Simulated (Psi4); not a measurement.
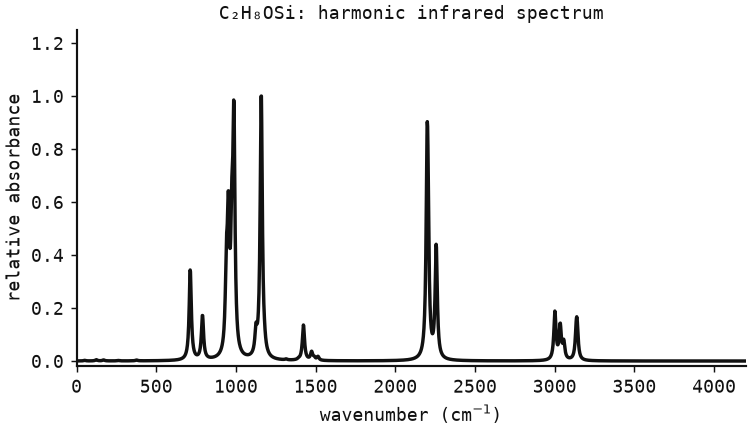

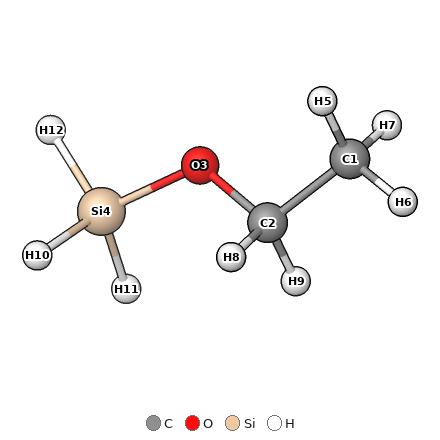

Infrared spectrum of C₂H₈OSi, SMILES CCO[SiH3]. Unscaled harmonic wavenumbers and double-harmonic intensities, PBE0/def2-TZVP (dispersion D4) in Psi4 1.11, at a geometry relaxed at this level, isolated molecule. Modes within 2 cm⁻¹ of each other count as one line, with their intensities summed. Lorentzian lines of 16 cm⁻¹ full width. Close modes add up in the curve.

Which is the highest mode?

3140.5 cm⁻¹ (23.3 km/mol).

List the modes.

| cm⁻¹ | km/mol |
| --- | --- |
| 50.5 | 0.5 |
| 123.5 | 1.1 |
| 168.9 | 0.9 |
| 260.7 | 0.4 |
| 375.9 | 0.7 |
| 713.0 (×2) | 83.9 |
| 789.8 | 40.7 |
| 813.3 | 0.1 |
| 939.8 | 68.6 |
| 952.4 | 116.7 |
| 973.8 | 93.5 |
| 986.8 | 208.5 |
| 1125.5 | 20.4 |
| 1158.4 | 246.5 |
| 1177.8 | 4.2 |
| 1314.5 | 0.8 |
| 1392.2 | 0.7 |
| 1423.3 | 32.8 |
| 1474.4 | 7.5 |
| 1490.6 | 2.1 |
| 1514.4 | 3.4 |
| 2199.2 | 153.8 |
| 2204.2 | 85.3 |
| 2256.2 | 103.7 |
| 3001.0 | 44.3 |
| 3034.1 | 31.0 |
| 3056.5 | 15.3 |
| 3135.2 | 21.9 |
| 3140.5 | 23.3 |

Caveats: one conformer of a flexible molecule.
